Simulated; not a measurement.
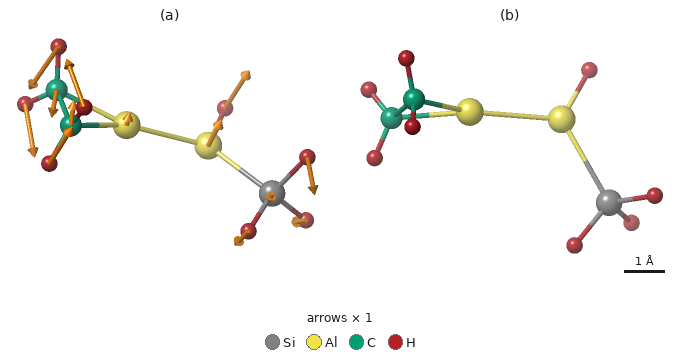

The structure of C2H8Al2Si (coarse preliminary run) before (left) and after (right) a relaxation, at one scale. The orange arrows give the displacements, at their true length.

A ball-and-stick model, seen from a free direction.

The start comes from a force field.

All numbers below come from RKS PBE-D4/def2-SVP. (force threshold 0.03 eV/Å; at most 200 steps)

### What changed between the two?

The largest move after the best rigid fit is that of an H atom, 1.67 Å. By element the largest moves are H 1.67 Å, Al 0.93 Å, C 0.74 Å, Si 0.33 Å. Some distances before and after: Al–Si 2.296 → 2.463 Å, H–Si 1.440 → 1.511 Å, C–H 1.058 → 1.105 Å, C–C 1.468 → 1.515 Å. Among the angles between lasting bonds that change: H–C–H 120.0° → 112.2°, Al–C–H 111.3° → 117.2°, Al–Al–C 160.6° → 155.4°. Over 16 geometry steps the energy falls by 20.0 kcal/mol. The largest force component goes from 1.8 to 0.028 eV/Å. The forces were under the threshold at step 13 (counted from 0), but the run went on from there.

Time and hardware: the run behind this (13 atoms in its input) needed 29 s (wall time) on 4 threads (processor not recorded). The program was a development build.
